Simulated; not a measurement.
# Scatterers in a linear Cu chain, part 2 of 5

Aim: how strongly do single defects scatter electrons in this chain?

DFT PBE, plane waves, PAW; relaxation of a chain's period (the session's first sound run).

So far. Step 2 (Relaxation of atoms and period): The cell's length comes to 2.303 Å with no moment.

## (3) Bands of the perfect wire

This step: DFT PBE, plane waves, PAW; channels and complex bands of a perfect chain.

At the relaxed period the Bloch states of the perfect chain are found at each energy: those that move forward count the open channels, and those that decay describe how a disturbance dies away inside the wire itself. An energy step of 0.035 eV is under the 0.039 eV that the program asks for its thermal average at 300 K.

The input, input.yaml:

```yaml
crystal:
  lattice:
    - [7.5, 0.0, 0.0]
    - [0.0, 7.5, 0.0]
    - [0.0, 0.0, 2.3025346509]
  atoms:
    - { symbol: Cu, position: [0.5, 0.5, 0.0] }
kpoints:
  mp_grid: { grid: [1, 1, 35] }
scf:
  occupations: { method: fermi_dirac, width: 0.05 }
hamiltonian:
  xc: pbe
output:
  transmission:
    e_range: [-2, 2]
    de: 0.035
    kmesh: [1, 1]
    reduced_basis: true
    leads: [[0, 0]]
```

Started as:

```sh
dft run input.yaml --threads 4 --pin off --max-ram 8192MiB --backend cpu --events-out ev --progress --plain --runs-dir out
```

Numbers of over 12 decimals in the logs are rounded to 6 here.

The program printed:

```text
[...]
Crystal: 1 atoms, lattice volume = 129.518 Å³
Basis set: ecut = 420 eV, 2527 PW (Γ)
Bands: 14, of which v1, the nominal top of the filled ones, is band 10 counted from 1 (9 counted from 0)
Symmetry: 16 space group operations
[...]
k-points: 18 of 35
[...]
SCF iter   1: F=—  HF=-6623.186842 eV  |F-HF|=—  |Δ(HF+E_count)|=         —  Δρ=1.55e-3  dr2=2.40e-3  ethr=1.77e-3  ⟨swp⟩=5.1  Hψ=1425  notcnv=0
[...]
SCF iter   7: F=-6623.190119 eV  HF=-6623.190119 eV  |F-HF|=9.93e-10  |Δ(HF+E_count)|=   2.21e-9  Δρ=1.12e-6  dr2=8.87e-10  ethr=1.97e-10  ⟨swp⟩=1.3  Hψ=705  notcnv=0
SCF 1 converged in 7 iterations: F = -6623.190119 eV  dr2 = 8.87e-10
[...]
transmission: 3 of 18 steps passed
transmission: 6 of 18 steps passed
[...]
transmission: 18 of 18 steps passed
SCF converged after 7 iterations
Free energy (F): -6623.190119 eV
[...]
Internal energy: -6623.175420 eV  (E = F + TS)
E sigma→0 (E₀):  -6623.182770 eV
Entropy (-TS):   -0.014699 eV (-14.699 meV/atom)
Fermi energy:    -3.291441 eV
[...]
--- Band table (eV; the first three rows and the last of 18) ---
  k-point 0: bands = [... 6 lower, -4.1406, -4.1380, -3.3676, -3.3676, -0.1534, -0.1534, 1.4471, 2.7642]
  k-point 1: bands = [... 6 lower, -4.1376, -4.1350, -3.3883, -3.3883, -0.1185, -0.1185, 1.4693, 2.7867]
  k-point 2: bands = [... 6 lower, -4.1287, -4.1262, -3.4480, -3.4480, -0.0160, -0.0160, 1.5356, 2.8542]
  k-point 17: bands = [... 6 lower, -3.7706, -3.7702, -3.4311, 0.7485, 3.6522, 6.5778, 6.5778, 8.0113]
--- Transmission ---
  basis      : 497 plane waves across, 3 finite elements along
  points     : 1, standing for a mesh of 1 x 1
  filling    : by the input's occupations and mesh, since the crystals that have channels conduct as metals do. If one of these is a semiconductor, that mesh has misplaced its level
  energies   : 115 from -2.000000 to 1.990000 eV about the Fermi level, 0.035000 eV apart; the leads are filled to 0.000000 eV, and channels, transmission and decay are at -0.005000 eV
  crystal 0  : Cu1, at the sites [0, 0], period 2.3025 Å: whole cells are its period
    offset         : up to 0.0000 Å between an atom of the period and one for which it stands
    filled         : 40.0 meV over the level at which it is neutral
    channels       : 1.000000e0 a spin
    conductance    : 1.5220e14 S/m² at 300 K; may be off by some 0.0 % by where its bands' edges are placed, 28.5 % from the distance to neutral
```

Elapsed: 4 s, on 4 threads of Intel Xeon 6975P-C (Granite Rapids), shared host; peak memory 0.5 GiB; 13 s of CPU time.

Reading the cycles: dr2 is the Hartree energy of the density residual (eV), the measure of convergence; HF is the Harris–Foulkes estimate of the energy, which meets the free energy F at convergence.

Numbers from this step:

* energy at zero smearing: -6623.1828 eV
* channels at the energy nearest the Fermi level, one spin: 1
* conductance of the lead as this run defines it: 1.105 G₀
* band gap: 0 eV

Open channels of the lead, one spin against energy, zero at the Fermi level:

```tsv
energy (eV)	open channels of the lead, one spin
-2.000	1
-1.790	1
-1.615	3
-1.405	3
-1.195	3
-0.985	4
-0.810	6
-0.600	6
-0.390	4
-0.215	4
-0.005	1
0.205	1
0.415	1
0.590	1
0.800	1
1.010	1
1.185	1
1.395	1
1.605	1
1.815	1
```

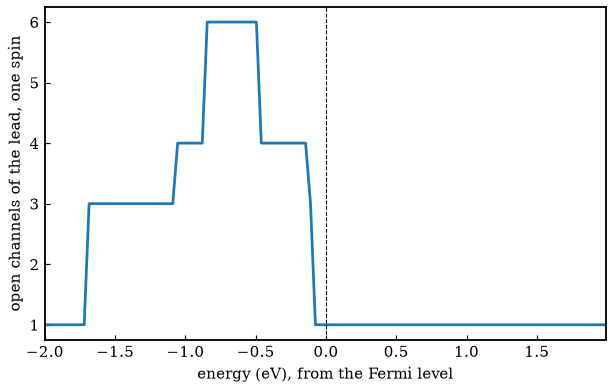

Open channels of the lead, one spin, plotted against energy.

The slowest values at each energy, most degenerate partners merged, listed up to 1.5 1/Å. Im kz of the slowest decaying states against energy, zero at the Fermi level:

```tsv
energy (eV)	decay 1 (Å⁻¹)	decay 2 (Å⁻¹)	decay 3 (Å⁻¹)	decay 4 (Å⁻¹)
-2.000	0.424	0.699	1.14	1.15
-1.510	0.496	0.944	0.952	1.32
-0.985	0.494	0.501	1.27	1.28
-0.495	1.21	1.24	1.37	-
-0.005	0.141	0.244	0.850	0.850
0.485	0.349	0.522	1.09	1.10
1.010	0.417	0.686	1.02	1.13
1.500	0.424	0.794	0.950	1.10
```

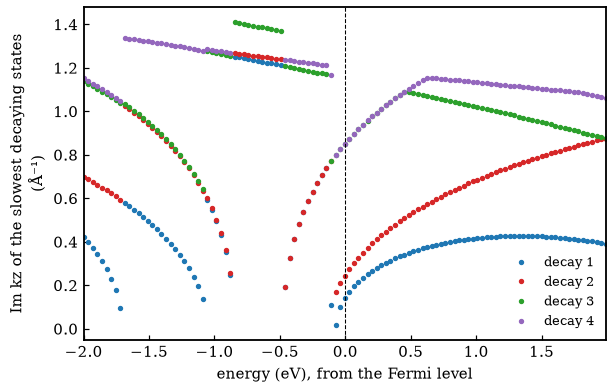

Im kz of the slowest decaying states against energy.

By hand: the program gives 1.5220 × 10^14 S/m² over the cell's cross-section of 56.25 Å² = 5.625 × 10^-19 m², so one cell conducts 8.561 × 10^-5 S. Divided by G0 = 2e²/h = 7.748 × 10^-5 S this is 1.10 G0, a resistance of 11.7 kΩ.

At the computed energy nearest the Fermi level there are 1 channel a spin, and the thermal average gives 1.10 G₀.

## (4) Relaxation of the scattering region, spin collinear

This step: DFT PBE, plane waves, PAW; relaxation of a junction in a chain, ends held.

System of this step: linear Cu chain, one Cu replaced by Os. The cell holds 13 atoms: 12 Cu and 1 Os. Its edges and angles: a = 7.500 Å, b = 7.500 Å, c = 30.149 Å, α = 90.0°, β = 90.0°, γ = 90.0°. Regions: held atoms, 7 atoms (7 Cu); free atoms, 6 atoms (5 Cu and 1 Os). Vacuum lies along a and b. The structure's axis is c.

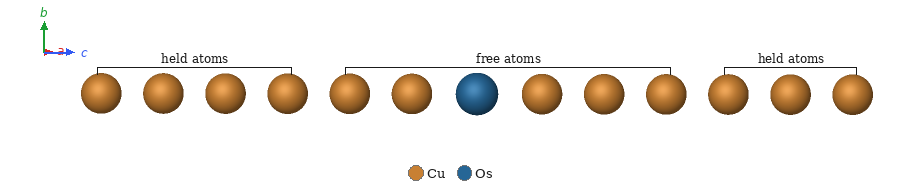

The cell of this step (copper orange, osmium blue).

6 atoms at the defect are free to relax, while 7 stay where the perfect chain has them, so that the ends still repeat as a lead.

The input, input.yaml:

```yaml
crystal:
  lattice:
    - [7.5, 0.0, 0.0]
    - [0.0, 7.5, 0.0]
    - [0.0, 0.0, 30.1489504612]
  atoms:
    - { symbol: Cu, position: [0.5, 0.5, 0.0] }
    - { symbol: Cu, position: [0.5, 0.5, 0.076371967] }
    - { symbol: Cu, position: [0.5, 0.5, 0.152743934] }
    - { symbol: Cu, position: [0.5, 0.5, 0.229115901] }
    - { symbol: Cu, position: [0.5, 0.5, 0.305487868] }
    - { symbol: Cu, position: [0.5, 0.5, 0.381859835] }
    - { symbol: Os, position: [0.5, 0.5, 0.461814016], spin: 1.5 }
    - { symbol: Cu, position: [0.5, 0.5, 0.541768198] }
    - { symbol: Cu, position: [0.5, 0.5, 0.618140165] }
    - { symbol: Cu, position: [0.5, 0.5, 0.694512132] }
    - { symbol: Cu, position: [0.5, 0.5, 0.770884099] }
    - { symbol: Cu, position: [0.5, 0.5, 0.847256066] }
    - { symbol: Cu, position: [0.5, 0.5, 0.923628033] }
magnetization:
  spin_polarized: true
kpoints:
  mp_grid: { grid: [1, 1, 2] }
scf:
  occupations: { method: fermi_dirac, width: 0.05 }
hamiltonian:
  xc: pbe
relax:
  constraints: [{ sites: [0, 1, 2, 3, 10, 11, 12] }]
  f_tol: 0.03
  max_steps: 40
```

The program printed:

```text
Warning: crystal.symmetry: narrowed to the stabiliser of the relax constraints — unitary ops 16 → 8; lowered at sites 3, 9 (the operations that carried what is held of a site onto what its image site leaves free; the constrained walk keeps no symmetry that its constraints do not admit)
[...]
Crystal: 13 atoms, lattice volume = 1695.878 Å³
Basis set: ecut = 420 eV, 33213 PW (Γ), exchange–correlation on 108×108×432 points (8 copies of the dense FFT grid, shifted against one another)
Bands: 148, of which v1, the nominal top of the filled ones, is band 122 counted from 1 (121 counted from 0)
Symmetry: 8 space group operations
k-points: 2
[...]
Starting moments: Σ|m| = 1.5 μB on 1 of 13 sites
[...]
SCF iter   1: F=—  HF=-90858.692190 eV  |F-HF|=—  |Δ(HF+E_count)|=         —  Δρ=3.22e-2 (↑2.85e-2 ↓3.22e-2)  dr2=4.71e1  dr2_m=2.49e-1  M=1.963 μB ∫|m|=2.276 μB  β_m=0.30  ethr=3.10e-3  ⟨swp⟩=7.0  Hψ=2407  notcnv=0  defer=1
[...]
SCF iter  24: F=-90856.745590 eV  HF=-90856.745600 eV  |F-HF|=1.01e-5  |Δ(HF+E_count)|=   1.22e-6  Δρ=1.41e-5 (↑4.96e-6 ↓1.41e-5)  dr2=1.13e-5  dr2_m=6.76e-7  M=4.574 μB ∫|m|=4.739 μB  ethr=1.86e-9  ⟨swp⟩=1.0  Hψ=1642  notcnv=0
SCF 1 converged in 24 iterations: F = -90856.745590 eV  dr2 = 1.13e-5
[...]
relax step   1: F+E_penalty+E_count = -90856.74558968 eV  Δ(F+E_penalty+E_count) = +0.000e0 eV  max|allowed force component| = 3.407e-1 eV/Å  Δτ_max = 0.0000 Å  (24 SCF iters, dr2 threshold 2.25e-5 eV, accepted)
[...]
Starting moments: Σ|m| = 1.5 μB on 1 of 13 sites; this step starts from the density that it was given
[...]
SCF iter  14: F=-90856.759523 eV  HF=-90856.759523 eV  |F-HF|=2.52e-7  |Δ(HF+E_count)|=   2.02e-6  Δρ=7.70e-6 (↑2.76e-6 ↓7.70e-6)  dr2=2.51e-6  dr2_m=2.14e-7  M=4.574 μB ∫|m|=4.733 μB  ethr=7.16e-10  ⟨swp⟩=1.2  Hψ=1480  notcnv=0
SCF 2 converged in 14 iterations: F = -90856.759523 eV  dr2 = 2.51e-6
relax step   2: F+E_penalty+E_count = -90856.75952336 eV  Δ(F+E_penalty+E_count) = -1.393e-2 eV  max|allowed force component| = 1.123e-1 eV/Å  Δτ_max = 0.0316 Å  (14 SCF iters, dr2 threshold 7.26e-6 eV, accepted)
SCF iter   1: F=—  HF=-90856.762026 eV  |F-HF|=—  |Δ(HF+E_count)|=         —  Δρ=5.56e-4 (↑1.85e-4 ↓5.56e-4)  dr2=6.75e-3  dr2_m=1.41e-3  M=4.582 μB ∫|m|=4.739 μB  β_m=0.65  ethr=2.71e-5  ⟨swp⟩=5.0  Hψ=1234  notcnv=0  defer=68
[...]
SCF iter  24: F=-90856.761494 eV  HF=-90856.761494 eV  |F-HF|=7.90e-9  |Δ(HF+E_count)|=   5.11e-9  Δρ=3.72e-7 (↑1.81e-7 ↓3.72e-7)  dr2=1.22e-8  dr2_m=3.53e-10  M=4.574 μB ∫|m|=4.730 μB  ethr=1.00e-12  ⟨swp⟩=1.0  Hψ=1480  notcnv=0
SCF 3 converged in 24 iterations: F = -90856.761494 eV  dr2 = 1.22e-8
relax step   3: F+E_penalty+E_count = -90856.76149439 eV  Δ(F+E_penalty+E_count) = -1.971e-3 eV  max|allowed force component| = 1.424e-2 eV/Å  Δτ_max = 0.0170 Å  (24 SCF iters, accepted)
SCF converged after 24 iterations
Magnetization: 4.5739 μB (124.2870 up, 119.7130 down)
Absolute magnetization: 4.7343 μB (∫|ρ↑−ρ↓|, with the PAW one-centre terms)
[...]
Per-site moments (μB) at R_I (Å): [(0.041936, 0.949796), (0.040161, 0.949796), (0.040267, 0.949796), (0.047055, 0.949796), (0.097127, 0.954255), (0.303190, 0.954255), (2.279839, 0.977452), (0.303300, 0.954229), (0.097312, 0.954229), (0.046831, 0.956418), (0.039738, 0.949796), (0.040073, 0.949796), (0.041867, 0.949796)]
Free energy (F): -90856.761494 eV
[...]
Internal energy: -90856.587777 eV  (E = F + TS)
E sigma→0 (E₀):  -90856.674636 eV
Entropy (-TS):   -0.173717 eV (-13.363 meV/atom)
Fermi energy:    -3.078619 eV
[...]
--- Forces (eV/Å), atoms counted from 1 ---
  atom   1  Cu    -0.00000000     0.00000000    -0.00043959
  atom   2  Cu     0.00000000     0.00000000    -0.01222553
  atom   3  Cu    -0.00000000     0.00000000     0.00230182
  atom   4  Cu     0.00000000     0.00000000     0.07327311
  atom   5  Cu     0.00000000     0.00000000     0.01351938
  atom   6  Cu    -0.00000000     0.00000000    -0.01423948
  atom   7  Os     0.00000000     0.00000000    -0.00016181
  atom   8  Cu     0.00000000     0.00000000     0.01405663
  atom   9  Cu     0.00000000     0.00000000    -0.01207488
  atom  10  Cu     0.00000000     0.00000000     0.00612374
  atom  11  Cu    -0.00000000     0.00000000    -0.07934704
  atom  12  Cu    -0.00000000     0.00000000     0.00834092
  atom  13  Cu    -0.00000000     0.00000000     0.00086787
  max |Σ_I F_I| component: 4.86e-6 eV/Å
--- Relaxed structure (3 steps of the walk, 3 accepted, 0 SCFs on fresh bases) ---
  F+E_penalty+E_count = -90856.76149439 eV   max|allowed force component| = 1.424e-2 eV/Å
  atoms:
    - { symbol: Cu, position: [0.5, 0.5, -3.8461522962222993e-11] }
    - { symbol: Cu, position: [0.5, 0.5, 0.076372] }
    - { symbol: Cu, position: [0.5, 0.5, 0.152744] }
    - { symbol: Cu, position: [0.5, 0.5, 0.229116] }
    - { symbol: Cu, position: [0.5, 0.5, 0.306230] }
    - { symbol: Cu, position: [0.5, 0.5, 0.382961] }
    - { symbol: Os, position: [0.5, 0.5, 0.461559] }
    - { symbol: Cu, position: [0.5, 0.5, 0.540155] }
    - { symbol: Cu, position: [0.5, 0.5, 0.616883] }
    - { symbol: Cu, position: [0.5, 0.5, 0.693980] }
    - { symbol: Cu, position: [0.5, 0.5, 0.770884] }
    - { symbol: Cu, position: [0.5, 0.5, 0.847256] }
    - { symbol: Cu, position: [0.5, 0.5, 0.923628] }
```

Run time: 50 s. Hardware: 4 threads; peak memory 3.9 GiB; 3.2 min of CPU time.

The steps of the relaxation:

```tsv
step	energy less that of the first step (eV)	largest force component (eV/Å)
1	0.0000	0.3407
2	-0.0139	0.1123
3	-0.0159	0.0142
```

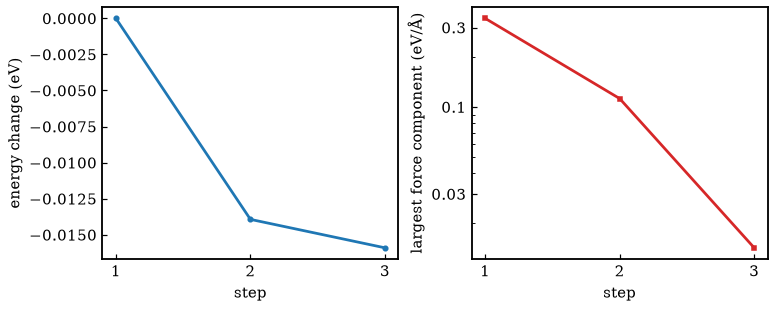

Energy and largest force along the relaxation.

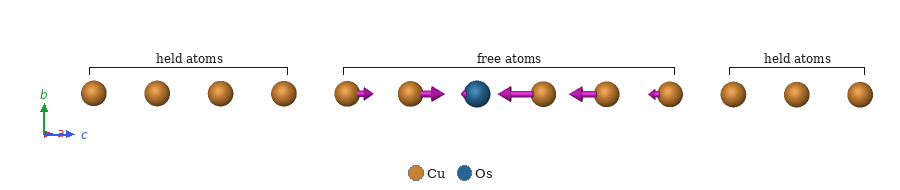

Displacements in the relaxation, exaggerated; the longest in the cell stands for 0.05 Å.

The atoms that moved most (Å):

```tsv
atom	dx	dy	dz	length
Cu8	0.000	0.000	-0.049	0.049
Cu9	0.000	0.000	-0.038	0.038
Cu6	0.000	0.000	0.033	0.033
Cu5	0.000	0.000	0.022	0.022
Cu10	0.000	0.000	-0.016	0.016
Os7	0.000	0.000	-0.008	0.008
```

This step gave:

| Item | Value |
| --- | --- |
| energy at zero smearing | -90856.6746 eV |
| total moment | 4.574 μB |
| absolute moment | 4.734 μB |

Site moment by atom:

```tsv
atom	site moment (μB)
Cu1	0.04
Cu2	0.04
Cu3	0.04
Cu4	0.05
Cu5	0.10
Cu6	0.30
Os7	2.28
Cu8	0.30
Cu9	0.10
Cu10	0.05
Cu11	0.04
Cu12	0.04
Cu13	0.04
```

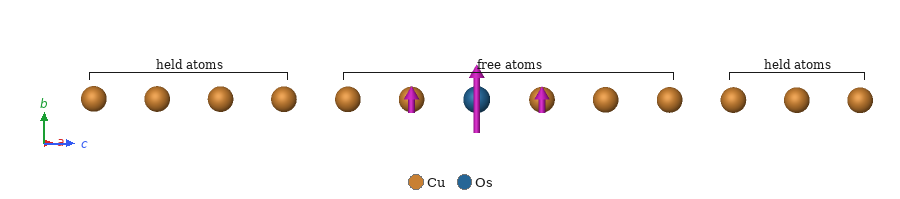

Site moment as arrows, the longest 2.28 μB. Up and down stand for the sign. Arrows give size and sign along the axis of quantisation, drawn up and down the page. Each arrow also spans its atom, so small moments look longer than they are.

The largest force component on a free atom ends at 0.014 eV/Å, under the limit of 0.03. Os ends nearest to Cu at 2.37 Å and Cu at 2.37 Å; its sphere holds +2.28 μB.

(Continued in part 3 of 5.)

[Logs are printed without paths, hosts, clocks, repeated set-up lines and the standing remarks that a program may print on its own settings, such as how far it seeks lower states.]

[Hosts, paths, dates, database ids (printed as entryN), source tags and the programs' standing remarks are cut or masked in the printed files.]
